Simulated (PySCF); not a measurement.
**Geometry relaxation, with input and output: C$_{6}$H$_{3}$F$_{3}$**

- system: C$_{6}$H$_{3}$F$_{3}$ (1,2,3-trifluorobenzene), SMILES Fc1cccc(F)c1F
- method: PBE0-D3(BJ)/def2-SVP geometry optimisation, gas phase (PySCF 2.14.0)

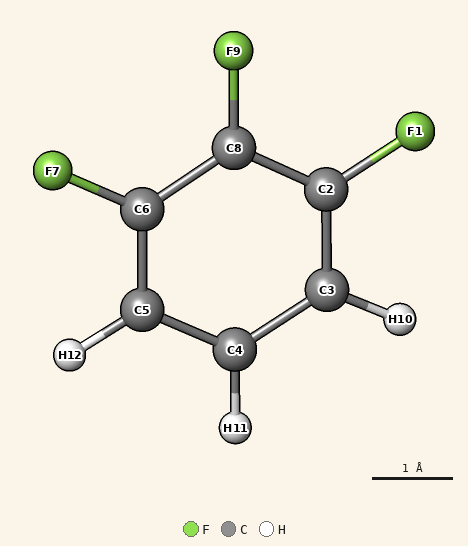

Fig. 1: The starting structure (ball-and-stick view, seen at an oblique angle; atoms are numbered from 1 in the order of the input).

## Input
```
{"job": {"xc": "PBE0", "basis": "def2-SVP", "d3": "d3bj", "grid": 1, "kind": "geom"}, "charge": 0, "multiplicity": 1}
F     -2.214610     1.536703     0.040472
C     -1.125159     0.757111     0.017433
C     -1.268841    -0.617112    -0.056975
C     -0.142118    -1.419892    -0.081415
C      1.121792    -0.858873    -0.031724
C      1.253626     0.516729     0.042653
F      2.475848     1.063766     0.089972
C      0.135059     1.342869     0.068243
F      0.268437     2.672500     0.141400
H     -2.261045    -1.036153    -0.093431
H     -0.251309    -2.490751    -0.140515
H      2.010716    -1.468269    -0.048165
```

The first line tells a small driver script what to run in PySCF; the rest is the geometry in Å.

Machine: 1 CPU thread, shared host.

Command:
```bash
OMP_NUM_THREADS=1 python <driver script> task.json out
```

## Log
```
step   0  E = -529.00875099  max force = 0.017860
step   1  E = -529.00970176  max force = 0.004379
step   2  E = -529.00671132  max force = 0.021181
step   3  E = -529.00961308  max force = 0.008220
step   4  E = -529.01007394  max force = 0.001987
step   5  E = -529.00997195  max force = 0.001898
step   6  E = -529.01010214  max force = 0.000651
step   7  E = -529.01011196  max force = 0.000523
step   8  E = -529.01011367  max force = 0.000271
optimisation converged
```

## Trajectory as extended XYZ (Å, eV, eV/Å), 9 frames, from step=0 to step=8
```
12
Properties=species:S:1:pos:R:3:forces:R:3 step=0 energy=-14395.06133
F    -2.2146    1.5367    0.0405    0.5855  -0.2363   0.0004
C    -1.1252    0.7571    0.0174   -0.7007   0.3944   0.0086
C    -1.2688   -0.6171   -0.0570    0.0276   0.1489   0.0089
C    -0.1421   -1.4199   -0.0814    0.0070   0.0985   0.0039
C     1.1218   -0.8589   -0.0317   -0.0002   0.1458   0.0079
C     1.2536    0.5167    0.0427    0.7675   0.2458   0.0205
F     2.4758    1.0638    0.0900   -0.6313  -0.1373  -0.0199
C     0.1351    1.3429    0.0682    0.0945   0.9184   0.0527
F     0.2684    2.6725    0.1414   -0.0672  -0.7148  -0.0300
H    -2.2611   -1.0361   -0.0934   -0.4783  -0.1410  -0.0195
H    -0.2513   -2.4907   -0.1405   -0.0414  -0.4960  -0.0240
H     2.0107   -1.4683   -0.0482    0.4371  -0.2264  -0.0095
12
Properties=species:S:1:pos:R:3:forces:R:3 step=1 energy=-14395.08720
F    -2.1505    1.5833    0.2903   -0.1191   0.0084  -0.0509
C    -1.1163    0.7770    0.1126    0.2032   0.0493   0.0963
C    -1.2939   -0.5808   -0.1154   -0.0992  -0.0194   0.0108
C    -0.1757   -1.4014   -0.2422   -0.0083  -0.0960  -0.0204
C     1.1099   -0.8724   -0.1688    0.0903  -0.0250   0.0065
C     1.2714    0.4889    0.0479   -0.1662   0.0441   0.0122
F     2.4782    1.0232    0.1356    0.1159   0.0209   0.0142
C     0.1647    1.3254    0.2039    0.0090  -0.2252   0.1265
F     0.3302    2.6009    0.4989   -0.0072   0.1678  -0.1278
H    -2.3101   -0.9769   -0.1683    0.0267   0.0190   0.0082
H    -0.3071   -2.4764   -0.3857   -0.0097   0.0463  -0.0474
H     2.0021   -1.4961   -0.2548   -0.0354   0.0097  -0.0280
12
Properties=species:S:1:pos:R:3:forces:R:3 step=2 energy=-14395.00583
F    -2.1105    1.6496   -0.0700   -0.5608   0.2809   0.0082
C    -1.1020    0.8143    0.0217    0.6552  -0.3314  -0.0689
C    -1.2996   -0.5485    0.2283   -0.0976  -0.1038  -0.0144
C    -0.1894   -1.4010    0.2424   -0.0099  -0.1640   0.0331
C     1.1070   -0.8954    0.0963    0.0647  -0.1371  -0.0113
C     1.2798    0.4677   -0.1250   -0.7490  -0.1701  -0.0478
F     2.4637    0.9698   -0.3848    0.6472   0.1772  -0.0149
C     0.1818    1.3329   -0.1830   -0.1318  -1.0892  -0.2051
F     0.3364    2.5588   -0.6114    0.1048   0.8570   0.1605
H    -2.3318   -0.9242    0.3156    0.3687   0.1118   0.0294
H    -0.3385   -2.4902    0.3276    0.0428   0.3909   0.1123
H     1.9990   -1.5421    0.0904   -0.3343   0.1778   0.0189
12
Properties=species:S:1:pos:R:3:forces:R:3 step=3 energy=-14395.08479
F    -2.1345    1.6204    0.1453   -0.2534   0.1268   0.0201
C    -1.1098    0.7914    0.0879    0.3227  -0.1548  -0.0497
C    -1.3006   -0.5836    0.0019   -0.0457  -0.0456  -0.0071
C    -0.1861   -1.4208   -0.0839   -0.0039  -0.0772   0.0151
C     1.1071   -0.8945   -0.0674    0.0362  -0.0648  -0.0096
C     1.2769    0.4827    0.0156   -0.3520  -0.0718  -0.0285
F     2.4810    1.0212    0.0022    0.2855   0.0533   0.0164
C     0.1755    1.3386    0.0869   -0.0570  -0.4227  -0.1859
F     0.3448    2.6432    0.0867    0.0363   0.3310   0.1488
H    -2.3257   -0.9719   -0.0139    0.1816   0.0543   0.0143
H    -0.3271   -2.5047   -0.1745    0.0164   0.1860   0.0545
H     1.9992   -1.5281   -0.1341   -0.1666   0.0855   0.0117
12
Properties=species:S:1:pos:R:3:forces:R:3 step=4 energy=-14395.09733
F    -2.1551    1.6002    0.1353    0.0608  -0.0057   0.0345
C    -1.1103    0.7852    0.0722   -0.0906  -0.0173  -0.0458
C    -1.2940   -0.5850   -0.0654    0.0338   0.0096   0.0012
C    -0.1784   -1.4161   -0.1497   -0.0005   0.0301   0.0083
C     1.1089   -0.8859   -0.0908   -0.0286   0.0058  -0.0014
C     1.2718    0.4859    0.0553    0.0852  -0.0221   0.0304
F     2.4864    1.0145    0.1267   -0.0595  -0.0019  -0.0388
C     0.1692    1.3354    0.1349   -0.0038   0.1022  -0.0084
F     0.3321    2.6432    0.2613    0.0022  -0.0897   0.0171
H    -2.3118   -0.9749   -0.1067   -0.0077   0.0019  -0.0116
H    -0.3147   -2.4926   -0.2637    0.0001  -0.0106   0.0029
H     1.9980   -1.5142   -0.1566    0.0088  -0.0023   0.0117
12
Properties=species:S:1:pos:R:3:forces:R:3 step=5 energy=-14395.09455
F    -2.1458    1.5878    0.3098    0.0255  -0.0224  -0.0741
C    -1.1087    0.7790    0.1382   -0.0186   0.0398   0.0951
C    -1.2932   -0.5895   -0.0064   -0.0070   0.0081  -0.0021
C    -0.1801   -1.4156   -0.1422   -0.0015   0.0085  -0.0106
C     1.1059   -0.8813   -0.1501    0.0038   0.0079   0.0048
C     1.2707    0.4917   -0.0261    0.0277   0.0381  -0.0976
F     2.4803    1.0333   -0.0702   -0.0283  -0.0254   0.0944
C     0.1703    1.3345    0.1281    0.0151   0.0403   0.0370
F     0.3375    2.6389    0.2725   -0.0080  -0.0387  -0.0331
H    -2.3096   -0.9832   -0.0077   -0.0308  -0.0120   0.0323
H    -0.3172   -2.4926   -0.2449   -0.0046  -0.0308  -0.0078
H     1.9926   -1.5074   -0.2496    0.0267  -0.0134  -0.0383
12
Properties=species:S:1:pos:R:3:forces:R:3 step=6 energy=-14395.09810
F    -2.1510    1.6001    0.1875    0.0119  -0.0150  -0.0166
C    -1.1111    0.7838    0.0865   -0.0009   0.0335   0.0316
C    -1.2945   -0.5853   -0.0543   -0.0094   0.0064   0.0011
C    -0.1795   -1.4154   -0.1460   -0.0010   0.0013  -0.0063
C     1.1080   -0.8856   -0.1041    0.0051   0.0046   0.0007
C     1.2725    0.4865    0.0314    0.0093   0.0248  -0.0323
F     2.4848    1.0219    0.0620   -0.0173  -0.0197   0.0252
C     0.1695    1.3342    0.1318    0.0116   0.0133   0.0192
F     0.3354    2.6385    0.2731   -0.0040  -0.0169  -0.0158
H    -2.3118   -0.9763   -0.0883   -0.0186  -0.0055   0.0074
H    -0.3162   -2.4924   -0.2531   -0.0029  -0.0173  -0.0037
H     1.9961   -1.5143   -0.1740    0.0161  -0.0095  -0.0106
12
Properties=species:S:1:pos:R:3:forces:R:3 step=7 energy=-14395.09836
F    -2.1506    1.6035    0.1526   -0.0137   0.0059   0.0070
C    -1.1113    0.7853    0.0733    0.0249   0.0049   0.0006
C    -1.2948   -0.5843   -0.0646   -0.0103   0.0006   0.0001
C    -0.1794   -1.4155   -0.1469   -0.0027  -0.0069  -0.0036
C     1.1084   -0.8867   -0.0931    0.0051  -0.0021  -0.0035
C     1.2728    0.4852    0.0461   -0.0240   0.0026   0.0058
F     2.4844    1.0182    0.1023    0.0173  -0.0014  -0.0087
C     0.1696    1.3344    0.1320    0.0012  -0.0269   0.0005
F     0.3348    2.6385    0.2683    0.0035   0.0202   0.0018
H    -2.3128   -0.9744   -0.1050    0.0019   0.0004  -0.0017
H    -0.3162   -2.4929   -0.2554   -0.0005   0.0029  -0.0004
H     1.9973   -1.5161   -0.1568   -0.0027  -0.0003   0.0020
12
Properties=species:S:1:pos:R:3:forces:R:3 step=8 energy=-14395.09841
F    -2.1522    1.6003    0.1643    0.0088   0.0058   0.0040
C    -1.1109    0.7845    0.0795   -0.0140  -0.0079  -0.0001
C    -1.2944   -0.5852   -0.0589    0.0047   0.0021   0.0001
C    -0.1789   -1.4158   -0.1463   -0.0022   0.0041  -0.0003
C     1.1087   -0.8858   -0.0971   -0.0060  -0.0006  -0.0024
C     1.2724    0.4864    0.0411    0.0115  -0.0074  -0.0027
F     2.4849    1.0194    0.0891   -0.0064  -0.0030  -0.0026
C     0.1693    1.3348    0.1319   -0.0025   0.0125  -0.0016
F     0.3334    2.6401    0.2646    0.0056  -0.0089   0.0053
H    -2.3124   -0.9756   -0.0963    0.0009   0.0009   0.0006
H    -0.3154   -2.4932   -0.2553    0.0004   0.0008   0.0003
H     1.9978   -1.5145   -0.1640   -0.0008   0.0015  -0.0007
```

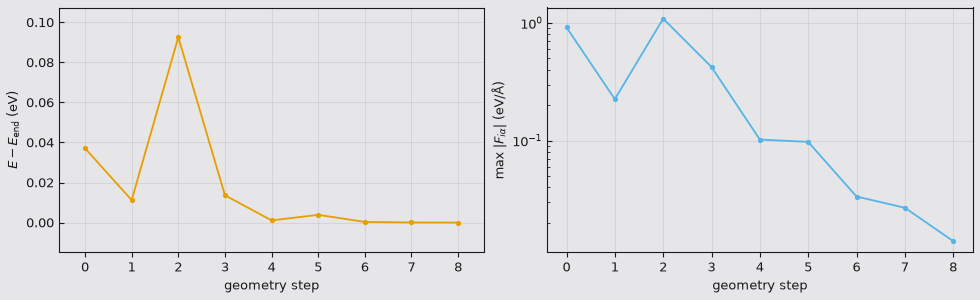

Fig. 2: Progress of the relaxation, step by step (steps are counted from 0).

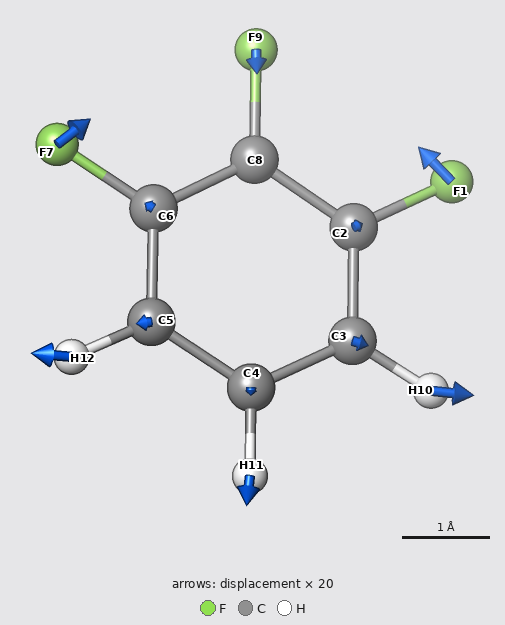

Fig. 3: The starting structure with the displacements as blue arrows, magnified 20 times (ball-and-stick view, seen at a tilt). The two geometries are laid on each other by the best rigid fit. The atom that moves furthest after the best rigid fit is F1 (0.028 Å). By element the largest moves are F 0.028 Å, H 0.026 Å, C 0.010 Å. Among the contacts that change: C8–F9 1.338 → 1.322 Å, C6–F7 1.340 → 1.325 Å, C3–H10 1.078 → 1.091 Å, C2–C3 1.384 → 1.389 Å. The energy falls by 0.037 eV in 8 geometry steps. Largest force component: 0.92 eV/Å at the start, 0.014 eV/Å at the end. (Atoms are counted from 1 in the order of the input.)

## Results in brief

```json
{"quantity": "outcome", "value": "converged"}
{"quantity": "total energy", "value": "−529.010114 hartree"}
{"quantity": "dipole moment", "value": "2.60 D"}
{"quantity": "point group", "value": "C2v"}
{"quantity": "wall time", "value": "66 s"}
{"quantity": "peak memory", "value": "0.55 GiB"}
```

Hardware: one thread of Arm Neoverse V2. The machine was shared with other jobs.
